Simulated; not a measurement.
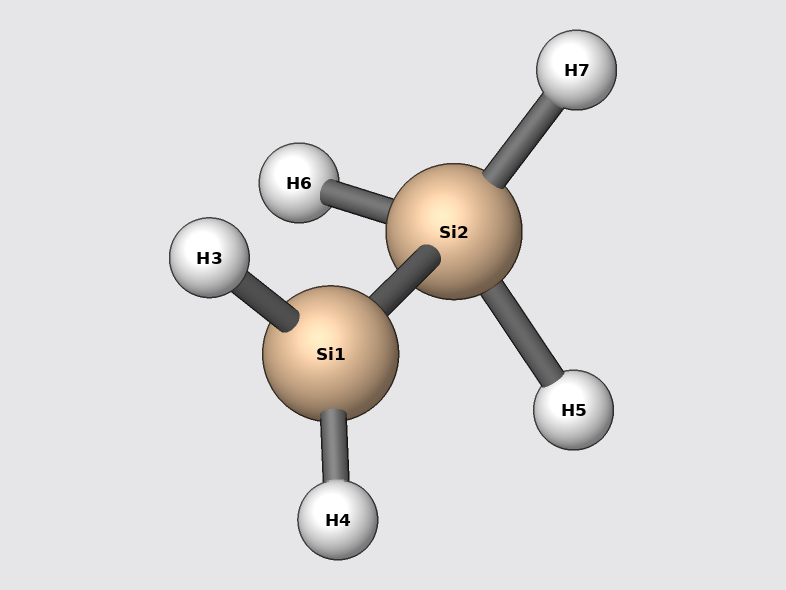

The questions are on Mulliken charges. State: charge +1, singlet. Geometry: atoms displaced at random (about 0.1 Å) from a stationary point of GFN2-xTB. Properties computed with RHF-CCSD(T), frozen core/def2-TZVPP.

List the Mulliken charges.

```
atom  value (e)
 Si1       0.55
 Si2       0.23
  H3       0.05
  H4       0.06
  H5       0.03
  H6       0.04
  H7       0.04
```

Mulliken values depend strongly on the basis set and can even reverse the polarity of a bond.

Cost: the CCSD(T)/def2-TZVPP run behind this (7 atoms in its input) needed 19 s of wall time on 4 threads (processor not recorded). The program was a development build.
